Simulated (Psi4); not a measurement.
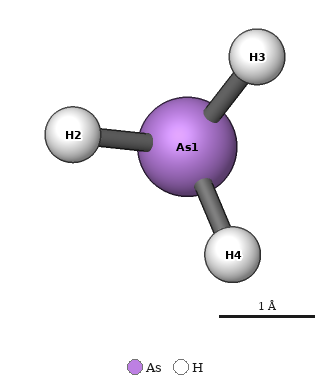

Figure 1. The structure (ball-and-stick view, seen on its broad side; atoms are numbered from 1 in the order of the input). Bond lengths as drawn: As–H 1.50 Å.

AsH₃: single-point calculation

The run: single-point calculation of AsH₃, SMILES [H][As]([H])[H]. Method and program: DLPNO-MP2/may-cc-pVTZ, RHF (Psi4 1.11).

The geometry comes from this level: GFN2-xTB.

Input (input.dat)
```
memory 1600 MB

molecule {
  0 1
  As    -0.00825810     0.01046908     1.23960365
  H      2.29888963    -0.05612487    -0.39296855
  H     -1.10129459     2.00515060    -0.43905897
  H     -1.18933693    -1.95951371    -0.40757613
  units au
  symmetry c1
}

set {
  basis                     may-cc-pVTZ
  scf_type                  df
  freeze_core               true
  pno_convergence           tight
  orbital_optimizer_package ooo
}

e, wfn = energy("dlpno-mp2", return_wfn=True)
print_variables()
```

Run as:
```bash
psi4 -n 1 input.dat output.dat
```

What the program printed
```
Psi4 1.11 release

   => Loading Basis Set <=

    Name: MAY-CC-PVTZ
    Role: ORBITAL
    Keyword: BASIS

         ---------------------------------------------------------
                                   SCF
                              RHF Reference
                        1 Threads,   1525 MiB Core
         ---------------------------------------------------------

  ==> Geometry <==

    Molecular point group: c1
    Full point group: C1

    Geometry (in Bohr), charge = 0, multiplicity = 1:

       Center              X                  Y                   Z               Mass
    ------------   -----------------  -----------------  -----------------  -----------------
         AS          -0.000427107062     0.000541702658     0.064112000610    74.921594570000
         H            2.306720622938    -0.066052247342    -1.568460199390     1.007825032230
         H           -1.093463597062     1.995223222658    -1.614550619390     1.007825032230
         H           -1.181505937062    -1.969441087342    -1.583067779390     1.007825032230

  Running in c1 symmetry.

  Rotational constants: A =      3.79597  B =      3.78518  C =      3.78198 [cm^-1]
  Rotational constants: A = 113800.44096  B = 113476.70672  C = 113380.87964 [MHz]
  Nuclear repulsion =   35.776758224529289

  Charge       = 0
  Multiplicity = 1
  Electrons    = 36
  Nalpha       = 18
  Nbeta        = 18

  ==> Algorithm <==

  SCF Algorithm Type is DF.
  DIIS enabled.
  MOM disabled.
  Fractional occupation disabled.
  Guess Type is SAD.
  Energy threshold   = 1.00e-08
  Density threshold  = 1.00e-08
  Integral threshold = 1.00e-12

  ==> Primary Basis <==

  Basis Set: MAY-CC-PVTZ
    Blend: MAY-CC-PVTZ
    Number of shells: 35
    Number of basis functions: 89
    Number of Cartesian functions: 98
    Spherical Harmonics?: true
    Max angular momentum: 3

   => Loading Basis Set <=

    Name: (MAY-CC-PVTZ AUX)
    Role: JKFIT
    Keyword: DF_BASIS_SCF

  ==> Integral Setup <==

  DFHelper Memory: AOs need 0.021 GiB; user supplied 1.118 GiB.
  SCF_SUBTYPE=INCORE selected. In-core MEM_DF algorithm will be used.
  Using in-core AOs.

  ==> MemDFJK: Density-Fitted J/K Matrices <==

    J tasked:                   Yes
    K tasked:                   Yes
    wK tasked:                   No
    Memory [MiB]:              1144
    Algorithm:                 Core
    Schwarz Cutoff:           1E-12
    Mask sparsity (%):       0.0000
    Fitting Condition:        1E-10

   => Auxiliary Basis Set <=

  Basis Set: (MAY-CC-PVTZ AUX)
    Blend: MAY-CC-PVTZ-JKFIT
    Number of shells: 86
    Number of basis functions: 322
    Number of Cartesian functions: 409
    Spherical Harmonics?: true
    Max angular momentum: 4

  Minimum eigenvalue in the overlap matrix is 2.1549046292E-03.
  Reciprocal condition number of the overlap matrix is 3.7454963787E-04.
    Using symmetric orthogonalization.

  ==> Pre-Iterations <==

  SCF Guess: Superposition of Atomic Densities via on-the-fly atomic UHF (no occupation information).

   -------------------------
    Irrep   Nso     Nmo
   -------------------------
     A         89      89
   -------------------------
    Total      89      89
   -------------------------

  ==> Iterations <==

                           Total Energy        Delta E     RMS |[F,P]|

   @DF-RHF iter SAD: -2232.24267604836723   -2.23224e+03   0.00000e+00
   @DF-RHF iter   1: -2235.13210075809093   -2.23513e+03   2.04758e-02 ADIIS+DIIS
   @DF-RHF iter   2: -2235.73038683925188   -5.98286e-01   1.29633e-02 EDIIS+DIIS
   @DF-RHF iter   3: -2235.96886169674599   -2.38475e-01   6.83945e-04 ADIIS+DIIS
   @DF-RHF iter   4: -2235.97123219482455   -2.37050e-03   1.63431e-04 ADIIS+DIIS
   @DF-RHF iter   5: -2235.97152511938293   -2.92925e-04   4.41344e-05 DIIS
   @DF-RHF iter   6: -2235.97154589719003   -2.07778e-05   1.85041e-05 DIIS
   @DF-RHF iter   7: -2235.97154929811222   -3.40092e-06   2.40322e-06 DIIS
   @DF-RHF iter   8: -2235.97154934483797   -4.67257e-08   5.20772e-07 DIIS
   @DF-RHF iter   9: -2235.97154934771152   -2.87355e-09   9.22350e-08 DIIS
   @DF-RHF iter  10: -2235.97154934780428   -9.27685e-11   2.85359e-08 DIIS
   @DF-RHF iter  11: -2235.97154934780428    0.00000e+00   9.70153e-09 Converged
  Energy and wave function converged.

  ==> Post-Iterations <==

    Orbital Energies [Eh]
    ---------------------

    Doubly Occupied:

       1A   -432.567756     2A    -56.292644     3A    -50.137281
       4A    -50.137278     5A    -50.136580     6A     -8.015945
       7A     -5.870395     8A     -5.870392     9A     -5.866870
      10A     -2.104732    11A     -2.104725    12A     -2.100436
      13A     -2.100434    14A     -2.097395    15A     -0.838212
      16A     -0.494273    17A     -0.493621    18A     -0.388105

    Virtual:

      19A      0.059369    20A      0.067627    21A      0.067638
      22A      0.075263    23A      0.137863    24A      0.138092
      25A      0.259581    26A      0.369166    27A      0.369201
      28A      0.394487    29A      0.394647    30A      0.394721
      31A      0.411043    32A      0.458449    33A      0.458537
      34A      0.540219    35A      0.652277    36A      0.700578
      37A      0.701356    38A      0.916418    39A      0.933483
      40A      0.934825    41A      1.130466    42A      1.131703
      43A      1.200627    44A      1.273150    45A      1.273622
      46A      1.387545    47A      1.538918    48A      1.565826
      49A      1.565917    50A      1.583391    51A      1.602280
      52A      1.691013    53A      1.691626    54A      1.744339
      55A      1.745202    56A      1.791954    57A      1.837626
      58A      1.838202    59A      1.863904    60A      2.270949
      61A      2.271609    62A      2.815399    63A      2.979784
      64A      2.980286    65A      3.467913    66A      3.468753
      67A      3.487277    68A      3.500726    69A      3.501954
      70A      3.686900    71A      3.753771    72A      3.755683
      73A      3.783087    74A      3.862191    75A      4.010810
      76A      4.011507    77A      4.042558    78A      4.202912
      79A      4.240207    80A      4.241081    81A      4.255334
      82A      4.447634    83A      4.448468    84A      4.502026
      85A      4.502754    86A      4.543001    87A      5.083326
      88A      5.083740    89A      5.569514

    Final Occupation by Irrep:
              A
    DOCC [    18 ]
    NA   [    18 ]
    NB   [    18 ]

  @DF-RHF Final Energy: -2235.97154934779110

   => Energetics <=

    Nuclear Repulsion Energy =             35.7767582245292886
    One-Electron Energy =               -3188.2624681575985051
    Two-Electron Energy =                 916.5141605852780913
    Total Energy =                      -2235.9715493477910968

Computation Completed

Properties will be evaluated at   0.000000,   0.000000,   0.000000 [a0]

Properties computed using the SCF density matrix

 Multipole Moments:

 ------------------------------------------------------------------------------------
     Multipole            Electronic (a.u.)      Nuclear  (a.u.)        Total (a.u.)
 ------------------------------------------------------------------------------------

 L = 1.  Multiply by 2.5417464519 to convert [e a0] to [Debye]
 Dipole X            :         -0.0157680            0.0176566            0.0018886
 Dipole Y            :          0.0213651           -0.0223939           -0.0010288
 Dipole Z            :          2.5154965           -2.6503826           -0.1348861
 Magnitude           :                                                    0.1349032

 ------------------------------------------------------------------------------------

	total time  =          3 seconds =       0.05 minutes

  //>>>>>>>>>>>>>>>>>>>>>>>>>>>>>>>>>>>//
  //             DLPNO-MP2             //
  //<<<<<<<<<<<<<<<<<<<<<<<<<<<<<<<<<<<//

   => Loading Basis Set <=

    Name: (MAY-CC-PVTZ AUX)
    Role: RIFIT
    Keyword: DF_BASIS_MP2

   --------------------------------------------
                     DLPNO-MP2
   --------------------------------------------

  DLPNO convergence set to TIGHT.

  Detailed DLPNO thresholds and cutoffs:
    T_CUT_DO     = 5.000e-03
    T_CUT_PNO    = 1.000e-09
    T_CUT_DO_IJ  = 1.000e-05
    T_CUT_PRE    = 1.000e-06
    T_CUT_DO_PRE = 3.000e-02
    T_CUT_MKN    = 1.000e-03
    T_CUT_CLMO   = 1.000e-04
    T_CUT_CPAO   = 1.000e-04
    S_CUT        = 1.000e-08
    F_CUT        = 1.000e-05

  ==> Boys Localizer <==

    Convergence =   1.000E-12
    Maxiter     =        1000

    Iteration                   Metric       Residual
    @Boys    0   3.6327753936236014E+00              -
    @Boys    1   1.3695836951883416E+01   2.770075E+00
    @Boys    2   1.4032059478176441E+01   2.454925E-02
    @Boys    3   1.4037761427454628E+01   4.063516E-04
    @Boys    4   1.4037810469003439E+01   3.493545E-06
    @Boys    5   1.4037813881859897E+01   2.431189E-07
    @Boys    6   1.4037815531819913E+01   1.175368E-07
    @Boys    7   1.4037816327549208E+01   5.668470E-08
    @Boys    8   1.4037816586534838E+01   1.844914E-08
    @Boys    9   1.4037816704928908E+01   8.433938E-09
    @Boys   10   1.4037816744573377E+01   2.824119E-09
    @Boys   11   1.4037816757490194E+01   9.201444E-10
    @Boys   12   1.4037816766478031E+01   6.402588E-10
    @Boys   13   1.4037816769806064E+01   2.370763E-10
    @Boys   14   1.4037816772729531E+01   2.082566E-10
    @Boys   15   1.4037816774660989E+01   1.375896E-10
    @Boys   16   1.4037816776098907E+01   1.024318E-10
    @Boys   17   1.4037816777077081E+01   6.968135E-11
    @Boys   18   1.4037816778342592E+01   9.015008E-11
    @Boys   19   1.4037816779202231E+01   6.123740E-11
    @Boys   20   1.4037816780052154E+01   6.054523E-11
    @Boys   21   1.4037816780730610E+01   4.833062E-11
    @Boys   22   1.4037816781247340E+01   3.680984E-11
    @Boys   23   1.4037816781810687E+01   4.013065E-11
    @Boys   24   1.4037816782184667E+01   2.664089E-11
    @Boys   25   1.4037816782508655E+01   2.307965E-11
    @Boys   26   1.4037816782792657E+01   2.023122E-11
    @Boys   27   1.4037816783096865E+01   2.167062E-11
    @Boys   28   1.4037816783290854E+01   1.381902E-11
    @Boys   29   1.4037816783510500E+01   1.564677E-11
    @Boys   30   1.4037816783697913E+01   1.335056E-11
    @Boys   31   1.4037816783808875E+01   7.904499E-12
    @Boys   32   1.4037816783934257E+01   8.931757E-12
    @Boys   33   1.4037816784048436E+01   8.133664E-12
    @Boys   34   1.4037816784125400E+01   5.482634E-12
    @Boys   35   1.4037816784216790E+01   6.510272E-12
    @Boys   36   1.4037816784276464E+01   4.250886E-12
    @Boys   37   1.4037816784351207E+01   5.324458E-12
    @Boys   38   1.4037816784403493E+01   3.724602E-12
    @Boys   39   1.4037816784444582E+01   2.927016E-12
    @Boys   40   1.4037816784486255E+01   2.968648E-12
    @Boys   41   1.4037816784517414E+01   2.219653E-12
    @Boys   42   1.4037816784544102E+01   1.901149E-12
    @Boys   43   1.4037816784569115E+01   1.781821E-12
    @Boys   44   1.4037816784594053E+01   1.776507E-12
    @Boys   45   1.4037816784613636E+01   1.394986E-12
    @Boys   46   1.4037816784629790E+01   1.150762E-12
    @Boys   47   1.4037816784642578E+01   9.109674E-13

    Boys Localizer converged.

  ==> Forming Local MO Domains <==

    Auxiliary BFs per Local MO:
      Average =  225 AUX BFs (2 atoms)
      Min     =  175 AUX BFs (1 atoms)
      Max     =  265 AUX BFs (4 atoms)

    Projected AOs per Local MO:
      Average =   89 PAOs (4 atoms)
      Min     =   89 PAOs (4 atoms)
      Max     =   89 PAOs (4 atoms)

    Local MOs per Local MO:
      Average =    9 LMOs
      Min     =    9 LMOs
      Max     =    9 LMOs

    Screened 0 of 81 LMO pairs (0.00 %)
             0 pairs met overlap criteria
             9 pairs met energy criteria

    Screened LMO pair energy =  0.000000000000

  ==> Merging LMO Domains into LMO Pair Domains <==

    Auxiliary BFs per Local MO pair:
      Average =  247 AUX BFs (3 atoms)
      Min     =  175 AUX BFs (1 atoms)
      Max     =  265 AUX BFs (4 atoms)

    Local MOs per Local MO pair:
      Average =    9 LMOs
      Min     =    9 LMOs
      Max     =    9 LMOs

    Projected AOs per Local MO pair:
      Average =   89 PAOs (4 atoms)
      Min     =   89 PAOs (4 atoms)
      Max     =   89 PAOs (4 atoms)

    Coefficient sparsity in AO -> LMO transform:   0.00 %
    Coefficient sparsity in AO -> PAO transform:   0.00 %
    Coefficient sparsity in combined transforms:   0.00 %

    Storing transformed LMO/PAO integrals in sparse format.
    Required memory: 0.002 GiB (0.00 % reduction from dense format)

  ==> Transforming 3-Index Integrals to LMO/PAO basis <==

  ==> Forming Pair Natural Orbitals <==

    Natural Orbitals per Local MO pair:
      Avg:  46 NOs
      Min:  27 NOs
      Max:  71 NOs

    PNO truncation energy = -0.000002444486

  ==> Local MP2 <==

    E_CONVERGENCE = 1.00e-06
    R_CONVERGENCE = 1.00e-06

                     Corr. Energy    Delta E     Max R
  @LMP2 iter   0:  -0.231004785685 -2.310e-01  2.451e-04
  @LMP2 iter   1:  -0.233337252692 -2.332e-03  8.109e-05
  @LMP2 iter   2:  -0.233424351065 -8.710e-05  1.385e-05
  @LMP2 iter   3:  -0.233429877176 -5.526e-06  2.704e-06
  @LMP2 iter   4:  -0.233429981633 -1.045e-07  2.714e-07

  Total DLPNO-MP2 Correlation Energy:  -0.233432426119
    MP2 Correlation Energy:            -0.233429981633
    LMO Truncation Correction:          0.000000000000
    PNO Truncation Correction:         -0.000002444486

	total time  =          1 seconds =       0.02 minutes

  Variable Map:
  ----------------------------------------------------------------------------
  "CURRENT CORRELATION ENERGY"           =>      -0.233432426119
  "CURRENT ENERGY"                       =>   -2236.204981773910
  "CURRENT REFERENCE ENERGY"             =>   -2235.971549347791
  "CUSTOM SCS-MP2 CORRELATION ENERGY"    =>      -0.232222213894
  "CUSTOM SCS-MP2 TOTAL ENERGY"          =>   -2236.203771561686
  "HF KINETIC ENERGY"                    =>    2236.071860516040
  "HF POTENTIAL ENERGY"                  =>   -4472.043409863831
  "HF TOTAL ENERGY"                      =>   -2235.971549347791
  "HF VIRIAL RATIO"                      =>       1.999955139560
  "MP2 CORRELATION ENERGY"               =>      -0.233432426119
  "MP2 DOUBLES ENERGY"                   =>      -0.233432426119
  "MP2 OPPOSITE-SPIN CORRELATION ENERGY" =>      -0.178166826474
  "MP2 SAME-SPIN CORRELATION ENERGY"     =>      -0.055266066376
  "MP2 SINGLES ENERGY"                   =>       0.000000000000
  "MP2 TOTAL ENERGY"                     =>   -2236.204981773910
  "NUCLEAR REPULSION ENERGY"             =>      35.776758224529
  "ONE-ELECTRON ENERGY"                  =>   -3188.262468157599
  "SCF ITERATION ENERGY"                 =>   -2235.971549347791
  "SCF ITERATIONS"                       =>      11.000000000000
  "SCF TOTAL ENERGY"                     =>   -2235.971549347791
  "SCS-MP2 CORRELATION ENERGY"           =>      -0.232222213894
  "SCS-MP2 TOTAL ENERGY"                 =>   -2236.203771561686
  "TWO-ELECTRON ENERGY"                  =>     916.514160585278

  Array Variable Map:
  ----------------------------------------------------------------------------
  "CURRENT DIPOLE"                       =>       0.001888586480 ... -0.134886052155 1 by 3
  "SCF DIPOLE"                           =>       0.001888586480 ... -0.134886052155 1 by 3
  "SCF TOTAL ENERGIES"                   =>   -2235.971549347791 ... -2235.971549347791 1 by 1

    Psi4 run time: 0:00:04.45
```

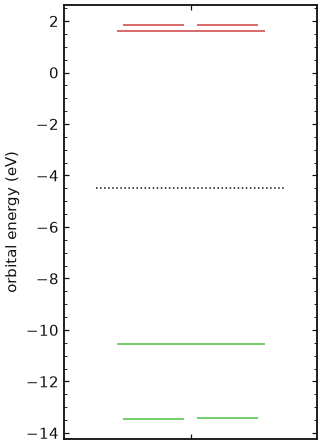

Figure 2. Orbital energies near the frontier (SCF reference); the dotted line parts filled from empty levels, and levels within 0.02 eV of each other stand side by side. Highest filled −10.56 eV, lowest empty 1.62 eV, 12.18 eV apart.

Key numbers

- outcome: converged
- total energy: −2236.204982 hartree
- SCF energy: −2235.971549 hartree
- MP2 energy: −2236.204982 hartree
- correlation energy: −0.233432 hartree
- basis functions: 89
- HOMO of the SCF reference: −10.56 eV
- LUMO of the SCF reference: 1.62 eV
- hardware: 1 thread of Intel Xeon @ 2.90GHz (Ice Lake), 16 GiB of memory available, shared host
- wall time: 5.7 s
- peak memory: 0.59 GiB

Settings chosen away from the usual ones: orbital_optimizer_package set to ooo.
